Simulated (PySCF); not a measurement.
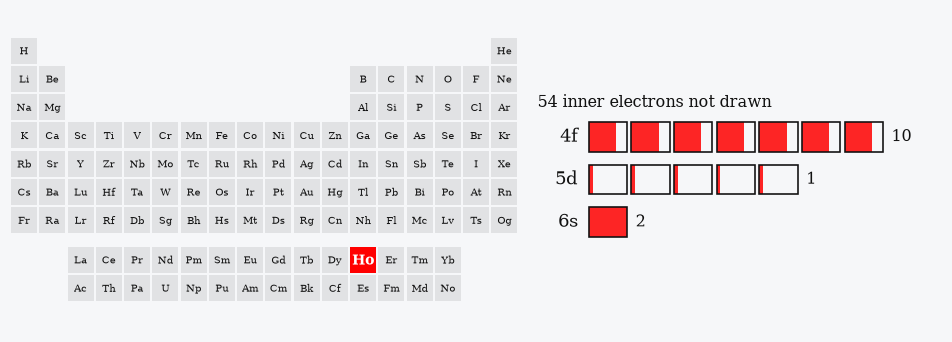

Fig. 1: Left, the place of holmium in the periodic table; right, the outer shells of the nominal configuration: a box for each of the 2l + 1 orbitals, shaded by the share of the shell that is filled, with the electron count at the right.

## Run report: Ho, atomic calculation

System: Ho, configuration 1s2 2s2 2p6 3s2 3p6 3d10 4s2 4p6 4d10 4f10 5s2 5p6 5d1 6s2, multiplicity 6.
Method: unrestricted PBE0, cc-pVDZ-X2C, spin-free X2C-1e, Gaussian nucleus (PySCF).

**Input file**
```python
from pyscf import gto, scf, dft, mp, cc
import basis_set_exchange as bse
mol = gto.M(atom="Ho 0 0 0", charge=0, spin=5, symmetry="D2h",
            basis=gto.basis.parse(bse.get_basis("cc-pVDZ-X2C", elements=["Ho"], fmt="nwchem")),
            nucmod="G")
mf = dft.UKS(mol, xc="PBE0").sfx2c1e()
mf.irrep_nelec = {'Ag': (10, 10), 'B1g': (3, 2), 'B2g': (2, 2), 'B3g': (2, 2), 'Au': (1, 0), 'B1u': (6, 4), 'B2u': (6, 6), 'B3u': (6, 5)}
mf.kernel()
```

The script is an equivalent of what the driver set up; the driver started from orbitals of its own, so the log can be shorter than this script's would be, and it computed the properties (radii, ⟨L²⟩, response) afterwards. It held the occupations shell by shell, which the script's counts by irreducible representation don't always enforce.

Hardware: 1 CPU thread, shared host.

**Output (extracts)**
```
damping factor = 0
level_shift factor = 0
DIIS = <class 'pyscf.scf.diis.CDIIS'>
diis_start_cycle = 1
diis_space = 10
diis_damp = 0
SCF conv_tol = 1e-09
SCF conv_tol_grad = None
number electrons alpha = 36  beta = 31
XC functionals = PBE0
    C. Adamo and V. Barone.,  J. Chem. Phys. 110, 6158 (1999)
    M. Ernzerhof and G. E. Scuseria.,  J. Chem. Phys. 110, 5029 (1999)
cycle= 1 E= -12615.543018251  delta_E= -0.0112  |g|= 0.225  |ddm|= 0.607
cycle= 2 E= -12615.5347598785  delta_E= 0.00826  |g|= 0.347  |ddm|= 0.278
cycle= 3 E= -12615.5488635679  delta_E= -0.0141  |g|= 0.0141  |ddm|= 0.144
cycle= 4 E= -12615.5490150005  delta_E= -0.000151  |g|= 0.00303  |ddm|= 0.0416
cycle= 5 E= -12615.5491237708  delta_E= -0.000109  |g|= 0.00185  |ddm|= 0.041
cycle= 6 E= -12615.5491756845  delta_E= -5.19e-05  |g|= 0.000454  |ddm|= 0.049
cycle= 7 E= -12615.5491765968  delta_E= -9.12e-07  |g|= 0.0003  |ddm|= 0.00566
cycle= 8 E= -12615.549177194  delta_E= -5.97e-07  |g|= 0.000177  |ddm|= 0.00248
cycle= 9 E= -12615.5491775435  delta_E= -3.49e-07  |g|= 3.62e-05  |ddm|= 0.00296
cycle= 10 E= -12615.5491775589  delta_E= -1.54e-08  |g|= 4.57e-06  |ddm|= 0.000812
cycle= 11 E= -12615.5491775589  delta_E= -4.37e-11  |g|= 1.22e-06  |ddm|= 3.86e-05
converged SCF energy = -12615.5491775589  <S^2> = 8.8112459  2S+1 = 6.0203807
```

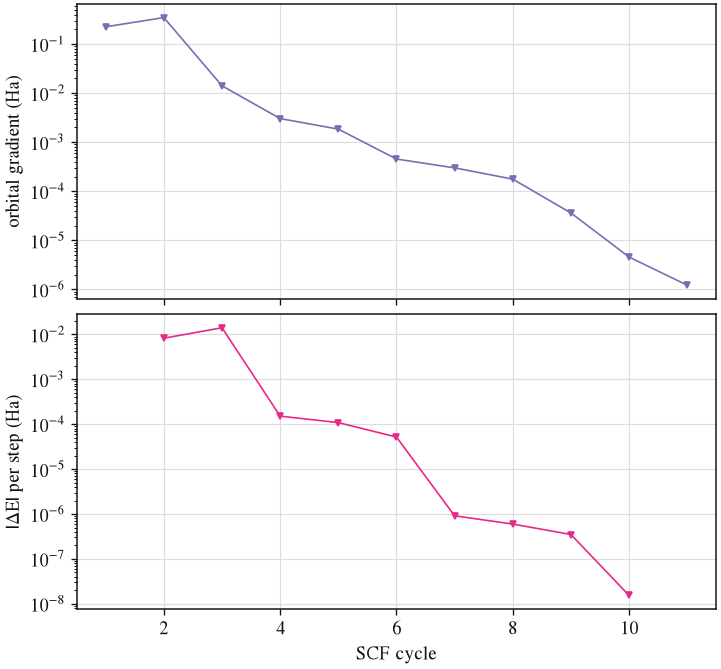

Fig. 2: Convergence: orbital gradient and change of the energy from step to step (the smallest changes aren't drawn) against the SCF cycle. The residual falls almost steadily, with no more than small rises or pauses. It goes from 0.23 to 1.2×10⁻⁶ in 11 steps.

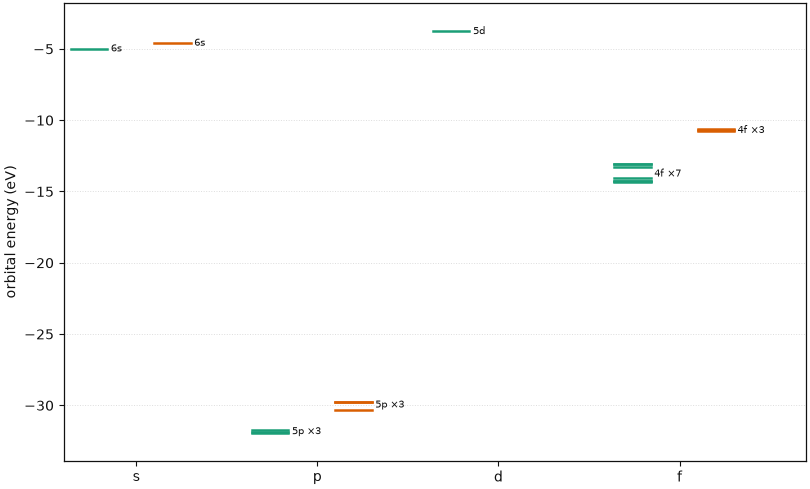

Fig. 3: Orbital energies of the mean field, from the top down to −31.9 eV, by angular momentum, α spin at the left of each column and β at the right; ×n counts the orbitals under one label. The highest filled orbital is 5d α at −3.77 eV, the lowest empty one f β at −2.10 eV.

**Summary**

```tsv
quantity	value
outcome	converged
total energy	−12615.5492 hartree
⟨S²⟩	8.811
⟨L²⟩	40.21
SCF iterations	11
CPU time	5.1 s (integrals apart)
```

**Notes**

This is not the ground configuration of the species. ⟨L²⟩ departs from that of the intended term, so the determinant mixes terms.
